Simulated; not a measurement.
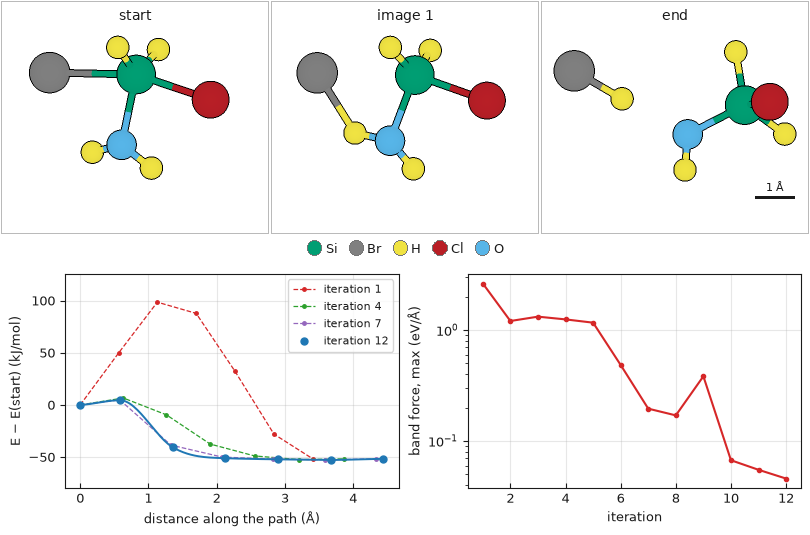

NEB run on SiH₄OBrCl. Images are numbered from 0 (start) to 6 (end). The plot follows the band through its iterations. A ball-and-stick model, seen from a free direction.

All numbers below come from an electronic-structure code, RKS PBE0-D4/def2-SVP.

Input
```yaml
crystal:
  periodic: [false, false, false]
  atoms:
    - {symbol: Si, position_ang: [-0.095271, -0.310377, -0.634858]}
    - {symbol: Br, position_ang: [2.042303, -1.166844, 0.183325]}
    - {symbol: H, position_ang: [0.597083, 0.423825, -1.701550]}
    - {symbol: H, position_ang: [-0.661866, -1.657906, -0.750983]}
    - {symbol: Cl, position_ang: [-1.965134, 0.776439, -0.840653]}
    - {symbol: H, position_ang: [0.798717, 0.350652, 1.470043]}
    - {symbol: O, position_ang: [-0.095385, 0.389729, 1.070522]}
    - {symbol: H, position_ang: [-0.620446, 1.194483, 1.204254]}
basis:
  gaussian: {orbitals: def2-SVP}
hamiltonian: {xc: pbe0, dispersion: d4}
neb:
  images: 5
  climbing: true
  max_iterations: 40
  initial_path: idpp
  final_atoms:
    - {symbol: Si, position_ang: [-0.672715, 0.104729, -0.909965]}
    - {symbol: Br, position_ang: [2.203678, -1.483262, 2.156429]}
    - {symbol: H, position_ang: [-0.575449, 1.005302, -2.078697]}
    - {symbol: H, position_ang: [-0.267707, -1.281031, -1.201007]}
    - {symbol: Cl, position_ang: [-2.627988, 0.129861, -0.304740]}
    - {symbol: H, position_ang: [1.407533, -0.573034, 1.383017]}
    - {symbol: O, position_ang: [0.319916, 0.604651, 0.303790]}
    - {symbol: H, position_ang: [0.212732, 1.492785, 0.651274]}
```

Command:
```bash
dft run in.yaml --threads 4 --pin off --events-out ev --progress --plain --max-ram 9574MiB
```

Did the band converge, and can the barrier be trusted?

The run is converged, with reservations. The band converged in 12 iterations. The largest component of the band force went from 2.6 to 0.046 eV/Å. The climbing image converged on the top of the path. The largest force component is 0.38 eV/Å at the start and 0.47 eV/Å at the end; unless such forces sit on atoms held in place, that end is no minimum, and the barrier measured from it can be far off. The first iteration put the highest image at 98.6 kJ/mol. The energy climbs by 4.5 kJ/mol to image 1 and then falls by 56.2 kJ/mol, so the end point sits at −51.7 kJ/mol. Image 5 lies below both ends, at −52.7 kJ/mol, so an end isn't at the bottom of its valley.

Time and hardware: the run behind this (8 atoms in its input) took 3 min on 4 threads of Intel Xeon at 2.7 GHz. The host was shared, so the time is rough. The program was a development build.
